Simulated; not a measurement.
**The In2Te2 monolayer under a gate**

Wanted: Fermi level and gate voltage of the In2Te2 monolayer as it is charged.

Main program and level: unnamed code; plane-wave DFT, PBE-D3(BJ), built-in PAW.

**1. The starting structure**

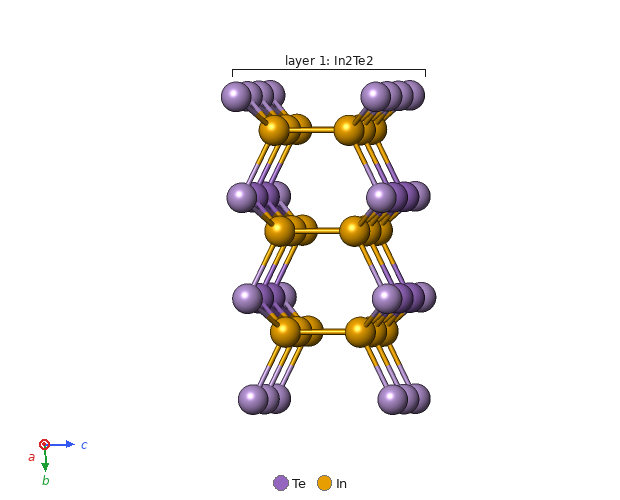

Start, viewed from the side, with the c axis across the page; tellurium purple, indium orange. 2×2×1 cells are drawn. Some periodic images of atoms are drawn too.

The cell holds 4 atoms: 2 Te and 2 In. Its edges and angles: a = 4.415 Å, b = 4.415 Å, c = 41.599 Å, α = 90.0°, β = 90.0°, γ = 120.0°. Vacuum lies along c.

**2. Relaxation**

The starting cell is a guess, so the in-plane lattice and the atoms are relaxed first, with the slab cut off from its images along the normal.

Contents of input.yaml:

```yaml
crystal:
  lattice:
    - [4.4148, 0.0, 0.0]
    - [-2.2074, 3.8233289526, 0.0]
    - [0.0, 0.0, 41.5993335024]
  atoms:
    - { symbol: Te, position: [0.3333333333, 0.6666666667, 0.4363050672] }
    - { symbol: In, position: [0.0, 0.0, 0.4658648377] }
    - { symbol: In, position: [0.0, 0.0, 0.5341351623] }
    - { symbol: Te, position: [0.3333333333, 0.6666666667, 0.5636949328] }
  periodic: [true, true, false]
kpoints:
  mp_grid: { grid: [12, 12, 1] }
hamiltonian:
  xc: pbe
  dispersion: d3bj
scf:
  occupations: { method: fermi_dirac, width: 0.05 }
  convergence: { dr2_threshold: 1.0e-09 }
relax:
  f_tol: 0.004
  max_steps: 90
  cell: {}
output:
  write_potential: true
  write_density: true
  volumetric_format: npy
```

The run is started by

```
$ dft run input.yaml --threads 4 --pin off --max-ram 16384MiB --backend cpu --events-out ev --progress --plain --runs-dir out
```

Numbers of over 12 decimals in the logs are rounded to 6 here.

Output:

```text
Warning: relax.cell: scf.convergence.dr2_threshold = 1e-9 eV is looser than the 1.7088933818e-10 eV advised for a relaxation that steers and ends on the stress (1e-10 eV for each atom of the cell: 4, times the square of relax.cell.stress_2d_tol = 0.05 N/m over 15.3 Å (the atoms' height at the walk's start and 5 Å past either face), 3.268e-2 GPa, over a crystal's default 0.05). What an SCF threshold leaves in a stress goes as its square root, and in the free energy as the threshold itself, and one threshold admits the most on a small cell: [figures from the program's tests cut] Set scf.convergence.dr2_threshold to 1.7088933818e-10 eV or tighter. [rest of the remark cut]
Engine: dft, x86_64-unknown-linux-gnu
Pseudopotentials: kind: paw
Pseudopotential: Te, paw, valence charge 16, recommended cutoff 420 eV (normal), Te.paw
Pseudopotential: In, paw, valence charge 13, recommended cutoff 420 eV (normal), In.paw
Functional definition: PBE
  parameter kappa = 0.804
  parameter beta = 0.066725
  exchange = pbe_x(kappa = kappa, mu = beta*pi^2/3)
  correlation = pbe_c(beta = beta)
Crystal: 4 atoms, lattice volume = 702.165 Å³
Basis set: ecut = 420 eV, 13837 PW (Γ), exchange–correlation on 60×60×576 points (8 copies of the dense FFT grid, shifted against one another)
Bands: 35, of which v1, the nominal top of the filled ones, is band 29 counted from 1 (28 counted from 0)
Symmetry: 12 space group operations
Space group: P-6m2 (ITA 187), of the structure as read, at distance tolerance 8.9e-5 Å
k-points: 19 of 144 (time reversal used)
Non-local potential: Te, projectors of the file, l = 0: 2, l = 1: 2, l = 2: 2, l = 3: 2
Non-local potential: In, projectors of the file, l = 0: 2, l = 1: 2, l = 2: 2, l = 3: 2
PAW form: soft (Blöchl's): semilocal exchange-correlation on the pseudo side does not see the compensation charge
PAW one-centre angular grid: Te, 590 points (default); XC on 64 Gauss nodes
PAW one-centre angular grid: In, 590 points (default); XC on 64 Gauss nodes
Initial density: superposition of atomic densities (neutral atoms: chi_scale 0, normalization atom), corrected by the library's trained network
Initial wavefunctions: pseudopotential atomic-orbital guess
Functional: x = pbe(κ = 0.804, μ = 0.219515), c = pbe(β = 0.066725)
SCF iter   1: F=—  HF=-25157.807766 eV  |F-HF|=—  |Δ(HF+E_count)|=         —  Δρ=9.54e-4  dr2=9.93e-3  ethr=1.77e-3  ⟨swp⟩=13.2  Hψ=4199  notcnv=0
preconditioner: auto → Resta (q_TF=auto, 1.800 Å⁻¹)  ε∞=1.4  [insulator: Δε(μ)=0.876 eV  Ē_g=13.185 eV  σ=0.050 eV  W_gap=1.00  n_scr=76 (ndim 8)  ℏωp=8.6 eV  f_vac=0.773  D(μ)=0.00/eV (n_scr^D=0)  ε∞_Penn≈1.4  vacuum switching on, ρ_ref=1.3e-2 e/Å³]
SCF iter   2: F=—  HF=-25157.806448 eV  |F-HF|=—  |Δ(HF+E_count)|=   1.32e-3  Δρ=3.94e-4  dr2=1.87e-3  ethr=1.71e-5  ⟨swp⟩=4.0  Hψ=1951  notcnv=0  defer=15
SCF iter   3: F=—  HF=-25157.807157 eV  |F-HF|=—  |Δ(HF+E_count)|=   7.09e-4  Δρ=1.87e-4  dr2=9.49e-4  ethr=3.23e-6  ⟨swp⟩=2.7  Hψ=1075  notcnv=0  defer=15
SCF iter   4: F=—  HF=-25157.807283 eV  |F-HF|=—  |Δ(HF+E_count)|=   1.26e-4  Δρ=7.01e-5  dr2=1.10e-4  ethr=1.64e-6  ⟨swp⟩=3.7  Hψ=1314  notcnv=0  defer=15
SCF iter   5: F=—  HF=-25157.807302 eV  |F-HF|=—  |Δ(HF+E_count)|=   1.92e-5  Δρ=2.70e-5  dr2=6.10e-6  ethr=1.90e-7  ⟨swp⟩=2.8  Hψ=1156  notcnv=0  defer=15
SCF iter   6: F=—  HF=-25157.807328 eV  |F-HF|=—  |Δ(HF+E_count)|=   2.55e-5  Δρ=7.20e-6  dr2=3.88e-7  ethr=1.05e-8  ⟨swp⟩=2.5  Hψ=1262  notcnv=0  defer=15
SCF iter   7: F=—  HF=-25157.807444 eV  |F-HF|=—  |Δ(HF+E_count)|=   1.16e-4  Δρ=1.67e-6  dr2=3.13e-8  ethr=6.70e-10  ⟨swp⟩=3.8  Hψ=1587  notcnv=0  defer=15
SCF iter   8: F=-25157.807444 eV  HF=-25157.807444 eV  |F-HF|=2.64e-9  |Δ(HF+E_count)|=   2.93e-8  Δρ=3.01e-7  dr2=6.81e-10  ethr=1.72e-12  ⟨swp⟩=10.6  Hψ=5740  notcnv=0
SCF 1 converged in 8 iterations: F = -25157.807444 eV  dr2 = 6.81e-10
  greatest PAW one-centre occupation: 0.998 electrons in one spin orbital (limit 2), on the Te atom at site 3 (counted from 0), in its partial waves of l = 2
relax step   1: F+E_penalty+E_count = -25157.80744424 eV  Δ(F+E_penalty+E_count) = +0.000e0 eV  max|allowed force component| = 7.631e-1 eV/Å  Δτ_max = 0.0000 Å  P = +0.374 N/m  Ω = 702.165 Å³  fix = [c, alpha, beta]  reactions: c +0.000 N/m  (8 SCF iters, accepted)
Crystal: 4 atoms, lattice volume = 690.110 Å³
Basis set: ecut = 420 eV, 13609 PW (Γ), exchange–correlation on 60×60×576 points (8 copies of the dense FFT grid, shifted against one another)
Initial density: handed on by an earlier stage of this run
Initial wavefunctions: those handed on with the density
iter 1 solved again at ethr=1.82e-4 eV; its pass at ethr=3.10e-3 eV (dr2=1.06e-1 eV) is discarded
SCF iter   1: F=—  HF=-25157.822144 eV  |F-HF|=—  |Δ(HF+E_count)|=         —  Δρ=2.96e-3  dr2=1.07e-1  ethr=1.82e-4  ⟨swp⟩=2.3  Hψ=4832  notcnv=0
preconditioner: auto → Resta (q_TF=auto, 1.806 Å⁻¹)  ε∞=1.5  [insulator: Δε(μ)=1.603 eV  Ē_g=12.940 eV  σ=0.050 eV  W_gap=1.00  n_scr=76 (ndim 8)  ℏωp=8.7 eV  f_vac=0.764  D(μ)=0.00/eV (n_scr^D=0)  ε∞_Penn≈1.5  vacuum switching on, ρ_ref=1.2e-2 e/Å³]
SCF iter   2: F=—  HF=-25157.803960 eV  |F-HF|=—  |Δ(HF+E_count)|=   1.82e-2  Δρ=1.67e-3  dr2=5.67e-2  ethr=1.82e-4  ⟨swp⟩=4.0  Hψ=1262  notcnv=0
SCF iter   3: F=—  HF=-25157.797073 eV  |F-HF|=—  |Δ(HF+E_count)|=   6.89e-3  Δρ=9.62e-4  dr2=1.82e-2  ethr=9.78e-5  ⟨swp⟩=4.7  Hψ=1516  notcnv=0  defer=11
SCF iter   4: F=—  HF=-25157.794761 eV  |F-HF|=—  |Δ(HF+E_count)|=   2.31e-3  Δρ=4.57e-4  dr2=3.33e-3  ethr=3.13e-5  ⟨swp⟩=1.7  Hψ=797  notcnv=0  defer=12
SCF iter   5: F=—  HF=-25157.794400 eV  |F-HF|=—  |Δ(HF+E_count)|=   3.62e-4  Δρ=1.07e-4  dr2=9.05e-5  ethr=5.74e-6  ⟨swp⟩=2.3  Hψ=910  notcnv=0  defer=12
SCF iter   6: F=—  HF=-25157.794433 eV  |F-HF|=—  |Δ(HF+E_count)|=   3.33e-5  Δρ=2.45e-5  dr2=5.44e-6  ethr=1.56e-7  ⟨swp⟩=3.2  Hψ=1354  notcnv=0  defer=12
SCF iter   7: F=—  HF=-25157.794548 eV  |F-HF|=—  |Δ(HF+E_count)|=   1.15e-4  Δρ=7.45e-6  dr2=4.24e-7  ethr=9.38e-9  ⟨swp⟩=2.8  Hψ=1166  notcnv=0  defer=11
SCF iter   8: F=—  HF=-25157.794548 eV  |F-HF|=—  |Δ(HF+E_count)|=   1.09e-7  Δρ=1.75e-6  dr2=3.14e-8  ethr=7.31e-10  ⟨swp⟩=3.2  Hψ=1369  notcnv=0  defer=11
SCF iter   9: F=—  HF=-25157.794548 eV  |F-HF|=—  |Δ(HF+E_count)|=   3.59e-9  Δρ=7.05e-7  dr2=8.80e-9  ethr=5.42e-11  ⟨swp⟩=2.9  Hψ=1262  notcnv=0  defer=11
SCF iter  10: F=-25157.794548 eV  HF=-25157.794548 eV  |F-HF|=2.73e-10  |Δ(HF+E_count)|=  8.84e-10  Δρ=2.01e-7  dr2=3.97e-10  ethr=1.72e-12  ⟨swp⟩=8.5  Hψ=4927  notcnv=0
SCF 2 converged in 10 iterations: F = -25157.794548 eV  dr2 = 3.97e-10
[...]
SCF iter   5: F=—  HF=-25157.894773 eV  |F-HF|=—  |Δ(HF+E_count)|=   1.12e-4  Δρ=5.10e-5  dr2=1.55e-5  ethr=1.42e-6  ⟨swp⟩=2.5  Hψ=1076  notcnv=0
SCF iter   6: F=—  HF=-25157.894755 eV  |F-HF|=—  |Δ(HF+E_count)|=   1.85e-5  Δρ=1.27e-5  dr2=8.26e-7  ethr=2.68e-8  ⟨swp⟩=3.2  Hψ=1424  notcnv=0
SCF iter   7: F=—  HF=-25157.894870 eV  |F-HF|=—  |Δ(HF+E_count)|=   1.16e-4  Δρ=7.77e-6  dr2=3.37e-7  ethr=1.42e-9  ⟨swp⟩=2.8  Hψ=1310  notcnv=0
SCF iter   8: F=—  HF=-25157.894870 eV  |F-HF|=—  |Δ(HF+E_count)|=   1.37e-7  Δρ=1.31e-6  dr2=7.38e-9  ethr=5.82e-10  ⟨swp⟩=2.4  Hψ=1230  notcnv=0
SCF iter   9: F=—  HF=-25157.894870 eV  |F-HF|=—  |Δ(HF+E_count)|=   2.71e-9  Δρ=4.69e-7  dr2=1.28e-9  ethr=1.72e-12  ⟨swp⟩=12.4  Hψ=5069  notcnv=0
SCF iter  10: F=-25157.894870 eV  HF=-25157.894870 eV  |F-HF|=4.37e-11  |Δ(HF+E_count)|=  3.89e-10  Δρ=9.47e-8  dr2=5.26e-11  ethr=1.72e-12  ⟨swp⟩=9.0  Hψ=3885  notcnv=0
SCF 3 converged in 10 iterations: F = -25157.894870 eV  dr2 = 5.26e-11
  greatest PAW one-centre occupation: 0.998 electrons in one spin orbital (limit 2), on the Te atom at site 0 (counted from 0), in its partial waves of l = 2
relax step   3: F+E_penalty+E_count = -25157.89486998 eV  Δ(F+E_penalty+E_count) = -8.743e-2 eV  max|allowed force component| = 7.965e-2 eV/Å  Δτ_max = 0.0968 Å  P = -0.723 N/m  Ω = 693.703 Å³  energy of the carried Pulay correction = +3.302e-4 eV  fix = [c, alpha, beta]  reactions: c -0.000 N/m  (10 SCF iters, accepted)
[...]
relax step   4: F+E_penalty+E_count = -25157.90914933 eV  Δ(F+E_penalty+E_count) = -1.428e-2 eV  max|allowed force component| = 5.667e-2 eV/Å  Δτ_max = 0.0478 Å  P = -0.562 N/m  Ω = 680.748 Å³  energy of the carried Pulay correction = +8.489e-4 eV  fix = [c, alpha, beta]  reactions: c -0.000 N/m  (9 SCF iters, accepted)
[...]
relax step   5: F+E_penalty+E_count = -25157.91332559 eV  Δ(F+E_penalty+E_count) = -4.176e-3 eV  max|allowed force component| = 3.699e-2 eV/Å  Δτ_max = 0.0102 Å  P = -0.164 N/m  Ω = 671.838 Å³  energy of the carried Pulay correction = +1.215e-3 eV  fix = [c, alpha, beta]  reactions: c -0.000 N/m  (8 SCF iters, accepted)
[...]
relax step   6: F+E_penalty+E_count = -25157.91375649 eV  Δ(F+E_penalty+E_count) = -4.309e-4 eV  max|allowed force component| = 5.845e-4 eV/Å  Δτ_max = 0.0043 Å  P = -0.010 N/m  Ω = 670.171 Å³  energy of the carried Pulay correction = +1.285e-3 eV  fix = [c, alpha, beta]  reactions: c -0.000 N/m  (6 SCF iters, accepted)
Initial wavefunctions: pseudopotential atomic-orbital guess (no wavefunctions were taken with the density)
iter 1 solved again at ethr=7.00e-7 eV; its pass at ethr=3.10e-3 eV (dr2=4.06e-4 eV) is discarded
SCF iter   1: F=—  HF=-25157.912583 eV  |F-HF|=—  |Δ(HF+E_count)|=         —  Δρ=3.00e-5  dr2=1.04e-6  ethr=7.00e-7  ⟨swp⟩=6.0  Hψ=6947  notcnv=0
preconditioner: auto → Resta (q_TF=auto, 1.815 Å⁻¹)  ε∞=1.5  [insulator: Δε(μ)=1.620 eV  Ē_g=13.129 eV  σ=0.050 eV  W_gap=1.00  n_scr=78 (ndim 8)  ℏωp=8.8 eV  f_vac=0.767  D(μ)=0.00/eV (n_scr^D=0)  ε∞_Penn≈1.5  vacuum switching on, ρ_ref=1.3e-2 e/Å³]
SCF iter   2: F=—  HF=-25157.912518 eV  |F-HF|=—  |Δ(HF+E_count)|=   6.52e-5  Δρ=1.38e-5  dr2=2.14e-7  ethr=1.80e-9  ⟨swp⟩=3.9  Hψ=1677  notcnv=0
SCF iter   3: F=—  HF=-25157.912519 eV  |F-HF|=—  |Δ(HF+E_count)|=   3.31e-7  Δρ=2.90e-6  dr2=9.57e-9  ethr=3.69e-10  ⟨swp⟩=3.0  Hψ=1334  notcnv=0
SCF iter   4: F=—  HF=-25157.912519 eV  |F-HF|=—  |Δ(HF+E_count)|=   1.89e-8  Δρ=3.73e-7  dr2=2.56e-9  ethr=1.72e-12  ⟨swp⟩=17.8  Hψ=5768  notcnv=0
SCF iter   5: F=—  HF=-25157.912519 eV  |F-HF|=—  |Δ(HF+E_count)|=  4.73e-11  Δρ=2.25e-7  dr2=1.32e-9  ethr=1.72e-12  ⟨swp⟩=9.7  Hψ=3843  notcnv=0
SCF iter   6: F=-25157.912519 eV  HF=-25157.912519 eV  |F-HF|=1.46e-11  |Δ(HF+E_count)|=  1.42e-10  Δρ=9.61e-8  dr2=1.43e-10  ethr=1.72e-12  ⟨swp⟩=8.4  Hψ=3400  notcnv=0
SCF 7 converged in 6 iterations: F = -25157.912519 eV  dr2 = 1.43e-10
relax step   7: F+E_penalty+E_count = -25157.91251856 eV  Δ(F+E_penalty+E_count) = +1.238e-3 eV  max|allowed force component| = 4.912e-4 eV/Å  Δτ_max = 0.0000 Å  P = -0.013 N/m  Ω = 670.171 Å³  fix = [c, alpha, beta]  reactions: c -0.000 N/m  stress off target by 1.31e-2 N/m on what of the cell is left free  SCF on the basis re-selected at this cell (its energy is not comparable with the rows above)  (6 SCF iters)
basis re-selected at this cell: Δ(F+E_penalty+E_count) = +1.238e-3 eV, ΔP = -0.003 N/m vs the last step (what re-selecting the basis moved, of the pressure what is left beyond the Pulay correction that the steps carried, after the strain that the cell walked since its last selection, with what the two solves' SCF thresholds leave and, on support functions, any second-order correction that the steps lacked; it is no m [...]
WARN: The output density's exchange-correlation potential varies sharply where the density is thin. Do not read a vacuum level from v_tot or v_xc, or from such a field of the output density. On a cell that repeats whose density bears no net charge and no dipole along the vacuum's axis use v_es (v_loc + v_h of the components); under efield.dipole_correction with no amplitude use v_es + v_field, which holds any externa [...]
SCF converged after 6 iterations
Free energy (F): -25157.912519 eV
Harris-Foulkes:  -25157.912519 eV  (|F-HF|=1.46e-11)
Internal energy: -25157.912519 eV  (E = F + TS)
E sigma→0 (E₀):  -25157.912519 eV
Entropy (-TS):   -0.000000 eV (-0.000 meV/atom)
Fermi energy:    -4.602741 eV
--- Per-component energies (eV) ---
  E_band       = -1385.431683
  E_kinetic    = 845.325165
  E_local      = -151379.745234  (includes V_loc(G=0)·N_el)
  E_nonlocal   = 113.619758
  E_hartree    = 75403.678159
  E_xc         = -678.226546
  E_vxc        = -405.416540  (∫ρ·V_xc dr)
  E_paw        = -17634.364325  (= ΣΔE_a)
  E_vpaw       = -1366.572890  (= ΣTr[D̂ρ^β])
  E_aug_tail   = -0.000312  (compensation charges beyond the density's cutoff)
  E_ewald      = 68172.760234
  E_disp       = -0.959418  (pairwise vdW)
  E_smearing   = -0.000000  (= −TS)
  E_closure    = -0.000000  (closes the sum)
  Σ components = -25157.912519   (vs F -25157.912519, Δ=0.00e0)
--- Forces (eV/Å), atoms counted from 1 ---
  atom   1  Te     0.00000000    -0.00000000     0.00007963
  atom   2  In     0.00000000     0.00000000    -0.00049121
  atom   3  In     0.00000000     0.00000000     0.00049121
  atom   4  Te     0.00000000    -0.00000000    -0.00007963
  max |Σ_I F_I| component: 1.53e-17 eV/Å
--- 2D stress c σ (N/m, compression-positive) ---
       -0.013120      -0.000000      -0.000000
       -0.000000      -0.013120      -0.000000
        0.000000       0.000000       0.000000
  P = ½ c Tr σ = -0.0131 N/m
--- Band table (eV; the first three rows and the last of 19) ---
  k-point 0: bands = [... 25 lower, -5.7202, -5.6091, -5.6091, -5.5102, -3.8417, -2.9755, -1.5230, -1.5230, ... 2 higher]
  k-point 1: bands = [... 25 lower, -6.0500, -5.8189, -5.6951, -5.4626, -3.4692, -2.6107, -1.7664, -1.4229, ... 2 higher]
  k-point 2: bands = [... 25 lower, -6.7150, -6.0620, -5.9103, -5.4810, -3.0554, -2.6388, -1.5201, -1.2129, ... 2 higher]
  k-point 18: bands = [... 25 lower, -8.0128, -7.0584, -6.7578, -6.5522, -3.1474, -3.0371, -1.5481, -0.9944, ... 2 higher]
  the weakly bound empty levels are not read free of the cell's end (no_gap_told)
--- Relaxed structure (6 steps of the walk, 5 accepted, 1 SCFs on fresh bases) ---
  F+E_penalty+E_count = -25157.91251856 eV   max|allowed force component| = 4.912e-4 eV/Å   (the final SCF, on the basis selected at the relaxed cell)
  cell:  # Å, volume = 670.1710 Å³
    - [4.313048, 0.0, 0.0]
    - [-2.156524, 3.735209, 0.0]
    - [0.0, 0.0, 41.5993335024]
  atoms:
    - { symbol: Te, position: [0.333333, 0.666667, 0.432686] }
    - { symbol: In, position: [0, -2.7755575615628914e-17, 0.466479] }
    - { symbol: In, position: [0, -2.7755575615628914e-17, 0.533521] }
    - { symbol: Te, position: [0.333333, 0.666667, 0.567314] }
```

Elapsed: 81 s, on 4 threads of Intel Xeon Platinum 8259CL at 2.50GHz (Skylake/Cascade Lake), shared host; peak memory 1.2 GiB.

The steps of the relaxation:

```csv
step,energy less that of the first step (eV),largest force component (eV/Å),volume (Å³)
1,0.0000,0.7631,702.16
2,0.0129,1.1835,690.11
3,-0.0874,0.0796,693.70
4,-0.1017,0.0567,680.75
5,-0.1059,0.0370,671.84
6,-0.1063,0.0006,670.17
7*,-0.1051,0.0005,670.17
```

Relaxation steps marked * repeat the geometry before them on a plane-wave basis chosen anew for their cell, so energy and pressure can jump there. Relaxation step 2 was tried and not accepted.

The run keeps the 12 symmetry operations that it works with, so distortions that break them were not tested.

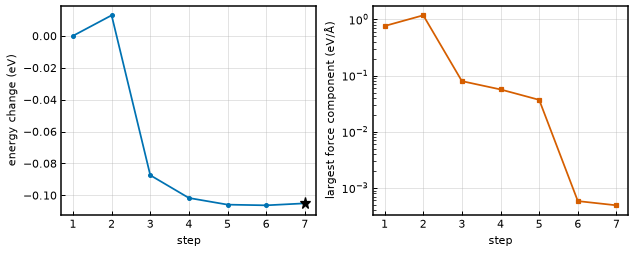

Energy and largest force along the relaxation. Stars mark steps on a basis chosen anew.

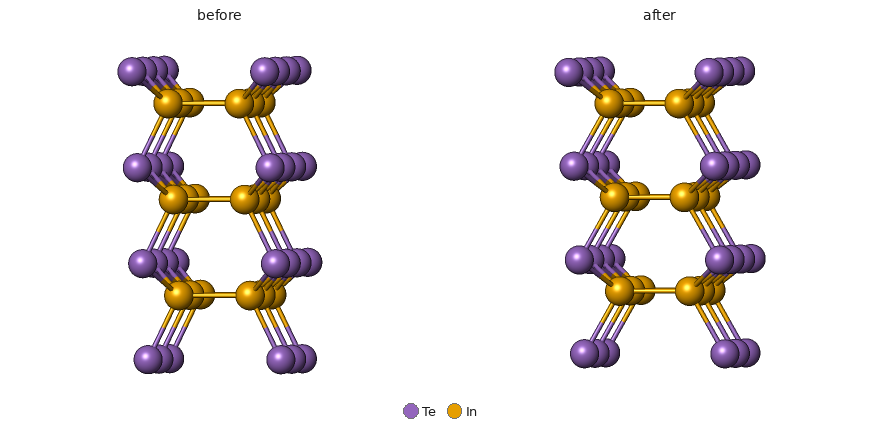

Before and after, at one scale.

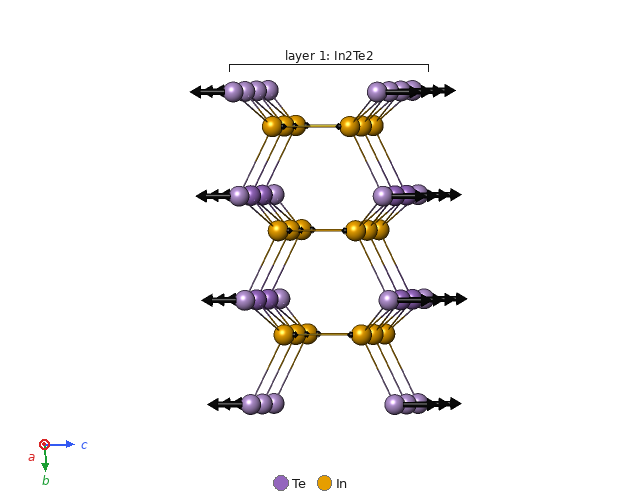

Displacements in the relaxation, exaggerated, measured against the changing cell; the longest in the cell stands for 0.15 Å. 2×2×1 cells are drawn. Some periodic images of atoms are drawn too.

```csv
cell as run,before,after,change
a (Å),4.415,4.313,-2.3 %
b (Å),4.415,4.313,-2.3 %
```

The atoms that moved most (Å, along periodic axes as changes of fractional coordinates times the final cell, across vacuum about the mean position):

| atom | dx | dy | dz | length |
| --- | --- | --- | --- | --- |
| Te4 | 0.000 | 0.000 | 0.151 | 0.151 |
| Te1 | 0.000 | 0.000 | -0.151 | 0.151 |
| In3 | 0.000 | 0.000 | -0.026 | 0.026 |
| In2 | 0.000 | 0.000 | 0.026 | 0.026 |

The relaxed structure:

```cif
data_structure
_symmetry_space_group_name_H-M 'P 1'
_symmetry_Int_Tables_number 1
_cell_length_a 4.3130
_cell_length_b 4.3130
_cell_length_c 41.5993
_cell_angle_alpha 90.000
_cell_angle_beta 90.000
_cell_angle_gamma 120.000
_cell_volume 670.17
loop_
_atom_site_label
_atom_site_type_symbol
_atom_site_fract_x
_atom_site_fract_y
_atom_site_fract_z
_atom_site_occupancy
Te1 Te 0.33333 0.66667 0.43269 1
In2 In 0.00000 0.00000 0.46648 1
In3 In 0.00000 0.00000 0.53352 1
Te4 Te 0.33333 0.66667 0.56731 1
```

The lattice constant a goes from 4.415 to 4.313 Å.

[end of part 1 of 3]

[Logs are printed without paths, hosts, clocks, repeated set-up lines and the standing remarks that a program may print on its own settings, such as how far it seeks lower states.]

[Hosts, paths, dates, database ids (printed as entryN), source tags and the programs' standing remarks are cut or masked in the printed files.]

[Maps of the electrostatic potential energy from the program leave out the sawtooth potential of an applied field or a dipole correction, so their vacuum need not be flat; planar profiles and work functions include it.]
